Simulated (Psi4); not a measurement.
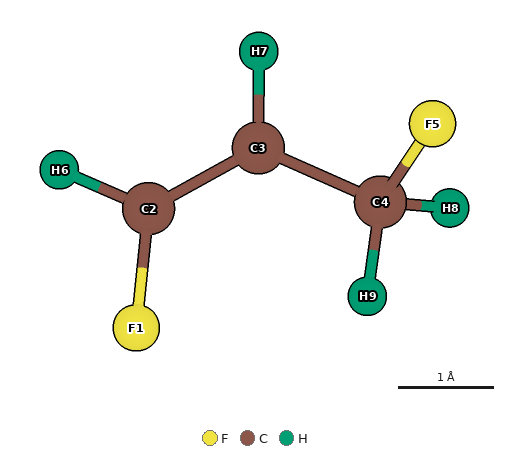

**Figure 1.** The structure as given in the input (ball-and-stick view, seen at a tilt; atoms are numbered from 1 in the order of the input). Bond lengths as drawn: C–C 1.32 to 1.48 Å, C–F 1.34 to 1.39 Å and C–H 1.08 to 1.09 Å.

# C₃H₄F₂: molecular dynamics (part 1 of 3)

- system: C₃H₄F₂, SMILES FC=CCF
- method: TPSS/6-31G*, RKS, dispersion D3(BJ) (Psi4 1.11)

The geometry comes from this level: PBE0-D4/def2-TZVP.

### Input file (c3h4f2_ase.py)
```python
import numpy as np
from ase.calculators.psi4 import Psi4
from ase.io import read
from ase import units
from ase.md.velocitydistribution import MaxwellBoltzmannDistribution, Stationary
from ase.md.verlet import VelocityVerlet

mol = read('c3h4f2.xyz')
calc = Psi4(atoms=mol, method='tpss-d3(bj)', basis='6-31G*', memory='1600MB', num_threads=1, charge=0, multiplicity=1, label='calc')
mol.calc = calc

MaxwellBoltzmannDistribution(mol, temperature_K=300.0, rng=np.random.default_rng(30))
Stationary(mol)
dyn = VelocityVerlet(mol, 0.5 * units.fs)
def show():
    ep, ek = mol.get_potential_energy(), mol.get_kinetic_energy()
    print(f'step {dyn.nsteps:3d}  Epot {ep:14.6f}  Ekin {ek:9.6f}  Etot {ep + ek:14.6f} eV  T {mol.get_temperature():7.1f} K')
dyn.attach(show)
dyn.run(40)
```

### File c3h4f2.xyz
```
9
C3H4F2
F     -1.771300     0.696200    -0.764200
C     -0.756800    -0.083800    -1.148800
C      0.269900    -0.355400    -0.364300
C      0.439500     0.155200     1.019400
F      1.656600     0.811400     1.133700
H     -0.888900    -0.458700    -2.156900
H      1.042400    -1.001300    -0.765600
H      0.449800    -0.666700     1.742700
H     -0.352600     0.856800     1.286900
```

Run as:
```bash
python c3h4f2_ase.py
```

### Log
```
gradient() will perform analytic gradient computation.

   => Loading Basis Set <=

    Name: 6-31G*
    Role: ORBITAL
    Keyword: BASIS

   => TPSS-D3(BJ): Empirical Dispersion <=

        s6 =       1.000000
        s8 =       1.943500
        a1 =       0.453500
        a2 =       4.475200

         ---------------------------------------------------------
                                   SCF
                              RKS Reference
                        1 Threads,   1525 MiB Core
         ---------------------------------------------------------

  ==> Geometry <==

    Molecular point group: c1
    Full point group: C1

    Geometry (in Angstrom), charge = 0, multiplicity = 1:

       Center              X                  Y                   Z               Mass
    ------------   -----------------  -----------------  -----------------  -----------------
         F           -1.752976104484     0.485552331579    -0.841295026557    18.998403162730
         C           -0.733128877233    -0.450384396524    -1.170132128594    12.000000000000
         C            0.314494815023    -0.691136378111    -0.383527078147    12.000000000000
         C            0.451924351163    -0.174777907887     1.045284721502    12.000000000000
         F            1.710001099322     0.489875168970     1.148614153740    18.998403162730
         H           -0.933728187476    -0.927043747131    -2.149488390494     1.007825032230
         H            1.088124273433    -1.369275229288    -0.718110930200     1.007825032230
         H            0.550332985368    -0.992881759653     1.787795062674     1.007825032230
         H           -0.290993558497     0.574462925744     1.339691774859     1.007825032230

  Running in c1 symmetry.

  Rotational constants: A =      0.42422  B =      0.08527  C =      0.07702 [cm^-1]
  Rotational constants: A =  12717.88877  B =   2556.18123  C =   2308.96390 [MHz]
  Nuclear repulsion =  164.052493056327620

  Charge       = 0
  Multiplicity = 1
  Electrons    = 40
  Nalpha       = 20
  Nbeta        = 20

  ==> Algorithm <==

  SCF Algorithm Type is DF.
  DIIS enabled.
  MOM disabled.
  Fractional occupation disabled.
  Guess Type is SAD.
  Energy threshold   = 1.00e-08
  Density threshold  = 1.00e-08
  Integral threshold = 1.00e-12

  ==> Primary Basis <==

  Basis Set: 6-31G*
    Blend: 6-31G*
    Number of shells: 38
    Number of basis functions: 83
    Number of Cartesian functions: 83
    Spherical Harmonics?: false
    Max angular momentum: 2

  ==> DFT Potential <==

   => LibXC <=

    Version 7.1.2

   => Composite Functional: TPSS-D3BJ2B <=

    TPSS Meta-GGA XC Functional

    Deriv               =              1
    GGA                 =           TRUE
    Meta                =           TRUE

    Exchange Hybrid     =          FALSE
    MP2 Hybrid          =          FALSE

   => Exchange Functionals <=

    1.0000   XC_MGGA_X_TPSS

   => Correlation Functionals <=

    1.0000   XC_MGGA_C_TPSS

   => LibXC Density Thresholds  <==

    XC_MGGA_C_TPSS:  1.00E-15
    XC_MGGA_X_TPSS:  1.00E-15

   => Molecular Quadrature <=

    Radial Scheme          =       TREUTLER
    Pruning Scheme         =           NONE
    Nuclear Scheme         =       TREUTLER

    Blocking Scheme        =         OCTREE
    BS radius alpha        =              1
    Pruning alpha          =              1
    Radial Points          =             75
    Spherical Points       =            302
    Total Points           =         192849
    Total Blocks           =           1489
    Max Points             =            256
    Max Functions          =             81
    Weights Tolerance      =       1.00E-15

   => Loading Basis Set <=

    Name: (6-31G* AUX)
    Role: JKFIT
    Keyword: DF_BASIS_SCF

  ==> Integral Setup <==

  DFHelper Memory: AOs need 0.029 GiB; user supplied 0.164 GiB.
  SCF_SUBTYPE=INCORE selected. In-core MEM_DF algorithm will be used.
  Using in-core AOs.

  ==> MemDFJK: Density-Fitted J/K Matrices <==

    J tasked:                   Yes
    K tasked:                    No
    wK tasked:                   No
    Memory [MiB]:               167
    Algorithm:                 Core
    Schwarz Cutoff:           1E-12
    Mask sparsity (%):       2.0322
    Fitting Condition:        1E-10

   => Auxiliary Basis Set <=

  Basis Set: (6-31G* AUX)
    Blend: CC-PVDZ-JKFIT
    Number of shells: 156
    Number of basis functions: 505
    Number of Cartesian functions: 505
    Spherical Harmonics?: false
    Max angular momentum: 3

  Cached 100.0% of DFT collocation blocks in 0.954 [GiB].

  Minimum eigenvalue in the overlap matrix is 3.3450542040E-03.
  Reciprocal condition number of the overlap matrix is 5.1202169484E-04.
    Using symmetric orthogonalization.

  ==> Pre-Iterations <==

  SCF Guess: Superposition of Atomic Densities via on-the-fly atomic UHF (no occupation information).

   -------------------------
    Irrep   Nso     Nmo
   -------------------------
     A         83      83
   -------------------------
    Total      83      83
   -------------------------

  ==> Iterations <==

                           Total Energy        Delta E     RMS |[F,P]|

   @DF-RKS iter SAD:  -315.74774560970872   -3.15748e+02   0.00000e+00
   @DF-RKS iter   1:  -316.19650802094822   -4.48762e-01   7.49902e-03 ADIIS/DIIS
   @DF-RKS iter   2:  -316.02718158723889    1.69326e-01   9.52288e-03 ADIIS/DIIS
   @DF-RKS iter   3:  -316.35327724852817   -3.26096e-01   3.40728e-03 ADIIS/DIIS
   @DF-RKS iter   4:  -316.39350240694824   -4.02252e-02   6.31204e-04 ADIIS/DIIS
   @DF-RKS iter   5:  -316.39483473318006   -1.33233e-03   1.34620e-04 ADIIS/DIIS
   @DF-RKS iter   6:  -316.39487176122344   -3.70280e-05   8.55024e-05 DIIS
   @DF-RKS iter   7:  -316.39489080609911   -1.90449e-05   9.15169e-06 DIIS
   @DF-RKS iter   8:  -316.39489100857094   -2.02472e-07   4.50031e-06 DIIS
   @DF-RKS iter   9:  -316.39489106356501   -5.49941e-08   1.12612e-06 DIIS
   @DF-RKS iter  10:  -316.39489106625030   -2.68528e-09   3.84990e-07 DIIS
   @DF-RKS iter  11:  -316.39489106666048   -4.10182e-10   5.35506e-08 DIIS
   @DF-RKS iter  12:  -316.39489106666917   -8.69704e-12   6.82513e-09 DIIS
  Energy and wave function converged.

  ==> Post-Iterations <==

   Electrons on quadrature grid:
      Ntotal   =   39.9999983943 ; deviation = -1.606e-06

    Orbital Energies [Eh]
    ---------------------

    Doubly Occupied:

       1A    -24.431568     2A    -24.384694     3A    -10.093133
       4A    -10.080730     5A    -10.019587     6A     -1.111208
       7A     -1.077110     8A     -0.739328     9A     -0.635217
      10A     -0.535652    11A     -0.474006    12A     -0.446877
      13A     -0.421430    14A     -0.401338    15A     -0.378614
      16A     -0.374516    17A     -0.322913    18A     -0.280546
      19A     -0.274833    20A     -0.235558

    Virtual:

      21A     -0.030725    22A      0.054813    23A      0.085273
      24A      0.103131    25A      0.132421    26A      0.136656
      27A      0.162306    28A      0.259704    29A      0.356772
      30A      0.469971    31A      0.484513    32A      0.500627
      33A      0.542678    34A      0.563179    35A      0.583199
      36A      0.623677    37A      0.674202    38A      0.772361
      39A      0.811927    40A      0.846828    41A      0.858258
      42A      0.871596    43A      0.998830    44A      1.010827
      45A      1.068397    46A      1.144141    47A      1.195200
      48A      1.237214    49A      1.242648    50A      1.339332
      51A      1.367723    52A      1.373331    53A      1.427329
      54A      1.480215    55A      1.557028    56A      1.660978
      57A      1.726656    58A      1.783813    59A      1.794274
      60A      1.801899    61A      1.813498    62A      1.859402
      63A      1.867814    64A      1.898552    65A      1.988113
      66A      2.025416    67A      2.070247    68A      2.124260
      69A      2.211877    70A      2.312495    71A      2.330753
      72A      2.381446    73A      2.459276    74A      2.558270
      75A      2.700016    76A      2.809949    77A      2.945628
      78A      3.055702    79A      3.995168    80A      4.081766
      81A      4.197011    82A      4.284341    83A      4.415782

    Final Occupation by Irrep:
              A
    DOCC [    20 ]
    NA   [    20 ]
    NB   [    20 ]

  @DF-RKS Final Energy:  -316.39489106666917

   => Energetics <=

    Nuclear Repulsion Energy =            164.0524930563276200
    One-Electron Energy =                -760.9678036990095507
    Two-Electron Energy =                 319.1948163654159316
    DFT Exchange-Correlation Energy =     -38.6681378534265647
    Empirical Dispersion Energy =          -0.0062589359766414
    VV10 Nonlocal Energy =                  0.0000000000000000
    Total Energy =                       -316.3948910666691745

Computation Completed

Properties will be evaluated at   0.000000,   0.000000,   0.000000 [a0]

Properties computed using the SCF density matrix

 Multipole Moments:

 ------------------------------------------------------------------------------------
     Multipole            Electronic (a.u.)      Nuclear  (a.u.)        Total (a.u.)
 ------------------------------------------------------------------------------------

 L = 1.  Multiply by 2.5417464519 to convert [e a0] to [Debye]
 Dipole X            :         -0.6489173            0.4284051           -0.2205123
 Dipole Y            :          2.7332588           -3.4651575           -0.7318988
 Dipole Z            :         -0.1808330           -0.0462742           -0.2271072
 Magnitude           :                                                    0.7974203

 ------------------------------------------------------------------------------------

	total time  =          9 seconds =       0.15 minutes

         ------------------------------------------------------------
                                   SCF GRAD
         ------------------------------------------------------------

  ==> Geometry <==

    Molecular point group: c1
    Full point group: C1

    Geometry (in Angstrom), charge = 0, multiplicity = 1:

       Center              X                  Y                   Z               Mass
    ------------   -----------------  -----------------  -----------------  -----------------
         F           -1.752976104484     0.485552331579    -0.841295026557    18.998403162730
         C           -0.733128877233    -0.450384396524    -1.170132128594    12.000000000000
         C            0.314494815023    -0.691136378111    -0.383527078147    12.000000000000
         C            0.451924351163    -0.174777907887     1.045284721502    12.000000000000
         F            1.710001099322     0.489875168970     1.148614153740    18.998403162730
         H           -0.933728187476    -0.927043747131    -2.149488390494     1.007825032230
         H            1.088124273433    -1.369275229288    -0.718110930200     1.007825032230
         H            0.550332985368    -0.992881759653     1.787795062674     1.007825032230
         H           -0.290993558497     0.574462925744     1.339691774859     1.007825032230

  Nuclear repulsion =  164.052493056327620

  ==> Basis Set <==

  Basis Set: 6-31G*
    Blend: 6-31G*
    Number of shells: 38
    Number of basis functions: 83
    Number of Cartesian functions: 83
    Spherical Harmonics?: false
    Max angular momentum: 2

  ==> DFJKGrad: Density-Fitted SCF Gradients <==

    Gradient:                    1
    J tasked:                  Yes
    K tasked:                   No
    wK tasked:                  No
    Integrals threads:           1
    Memory [MiB]:             1144
    Schwarz Cutoff:          1E-12
    Fitting Condition:       1E-10

   => Auxiliary Basis Set <=

  Basis Set: (6-31G* AUX)
    Blend: CC-PVDZ-JKFIT
    Number of shells: 156
    Number of basis functions: 505
    Number of Cartesian functions: 505
    Spherical Harmonics?: false
    Max angular momentum: 3

  ==> DFT Potential <==

   => LibXC <=

    Version 7.1.2

   => Composite Functional: TPSS-D3BJ2B <=

    TPSS Meta-GGA XC Functional

    Deriv               =              1
    GGA                 =           TRUE
    Meta                =           TRUE

    Exchange Hybrid     =          FALSE
    MP2 Hybrid          =          FALSE

   => Exchange Functionals <=

    1.0000   XC_MGGA_X_TPSS

   => Correlation Functionals <=

    1.0000   XC_MGGA_C_TPSS

   => LibXC Density Thresholds  <==

    XC_MGGA_C_TPSS:  1.00E-15
    XC_MGGA_X_TPSS:  1.00E-15

   => Molecular Quadrature <=

    Radial Scheme          =       TREUTLER
    Pruning Scheme         =           NONE
    Nuclear Scheme         =       TREUTLER

    Blocking Scheme        =         OCTREE
    BS radius alpha        =              1
    Pruning alpha          =              1
    Radial Points          =             75
    Spherical Points       =            302
    Total Points           =         192849
    Total Blocks           =           1489
    Max Points             =            256
    Max Functions          =             81
    Weights Tolerance      =       1.00E-15

  -Total Gradient:
     Atom            X                  Y                   Z
    ------   -----------------  -----------------  -----------------
       1       -0.028535052823     0.029465434757     0.005227582558
       2        0.026202963391    -0.018077351954     0.008743581034
       3        0.010857368753    -0.005699226699    -0.025258900019
       4       -0.023280807582    -0.005137434460     0.006172751485
       5        0.000777937927    -0.000095159105     0.002322116068
       6       -0.002321639827    -0.009624269626    -0.010393147565
       7       -0.000857278372     0.004113208670     0.002940652681
       8        0.010953871724    -0.001964854863     0.007105076520
       9        0.006055749834     0.007005915111     0.003005186302

	total time  =          2 seconds =       0.03 minutes
```

### Standard output
```
step   0  Epot   -8609.695564  Ekin  0.333646  Etot   -8609.361918 eV  T   286.8 K
step   1  Epot   -8609.678328  Ekin  0.316536  Etot   -8609.361791 eV  T   272.1 K
step   2  Epot   -8609.649514  Ekin  0.288028  Etot   -8609.361486 eV  T   247.6 K
step   3  Epot   -8609.614240  Ekin  0.253143  Etot   -8609.361097 eV  T   217.6 K
step   4  Epot   -8609.578800  Ekin  0.218034  Etot   -8609.360766 eV  T   187.4 K
step   5  Epot   -8609.548499  Ekin  0.187887  Etot   -8609.360612 eV  T   161.5 K
step   6  Epot   -8609.525870  Ekin  0.165212  Etot   -8609.360658 eV  T   142.0 K
step   7  Epot   -8609.510295  Ekin  0.149468  Etot   -8609.360826 eV  T   128.5 K
step   8  Epot   -8609.499163  Ekin  0.138169  Etot   -8609.360994 eV  T   118.8 K
step   9  Epot   -8609.489742  Ekin  0.128676  Etot   -8609.361066 eV  T   110.6 K
step  10  Epot   -8609.480654  Ekin  0.119639  Etot   -8609.361016 eV  T   102.8 K
step  11  Epot   -8609.472353  Ekin  0.111479  Etot   -8609.360874 eV  T    95.8 K
step  12  Epot   -8609.466699  Ekin  0.105999  Etot   -8609.360700 eV  T    91.1 K
step  13  Epot   -8609.466083  Ekin  0.105533  Etot   -8609.360550 eV  T    90.7 K
step  14  Epot   -8609.472508  Ekin  0.112042  Etot   -8609.360466 eV  T    96.3 K
step  15  Epot   -8609.486902  Ekin  0.126429  Etot   -8609.360473 eV  T   108.7 K
step  16  Epot   -8609.508710  Ekin  0.148136  Etot   -8609.360575 eV  T   127.3 K
step  17  Epot   -8609.535812  Ekin  0.175055  Etot   -8609.360757 eV  T   150.5 K
step  18  Epot   -8609.564758  Ekin  0.203773  Etot   -8609.360985 eV  T   175.2 K
step  19  Epot   -8609.591340  Ekin  0.230136  Etot   -8609.361205 eV  T   197.8 K
step  20  Epot   -8609.611461  Ekin  0.250110  Etot   -8609.361351 eV  T   215.0 K
step  21  Epot   -8609.622181  Ekin  0.260819  Etot   -8609.361361 eV  T   224.2 K
step  22  Epot   -8609.622671  Ekin  0.261468  Etot   -8609.361204 eV  T   224.8 K
step  23  Epot   -8609.614685  Ekin  0.253784  Etot   -8609.360902 eV  T   218.2 K
step  24  Epot   -8609.602143  Ekin  0.241599  Etot   -8609.360544 eV  T   207.7 K
```

Run time: a run of the Psi4 calculation behind this (9 atoms in its input) took 7.7 min of wall time on one thread of Intel Xeon 6975P-C (Granite Rapids). The host was shared with other jobs.
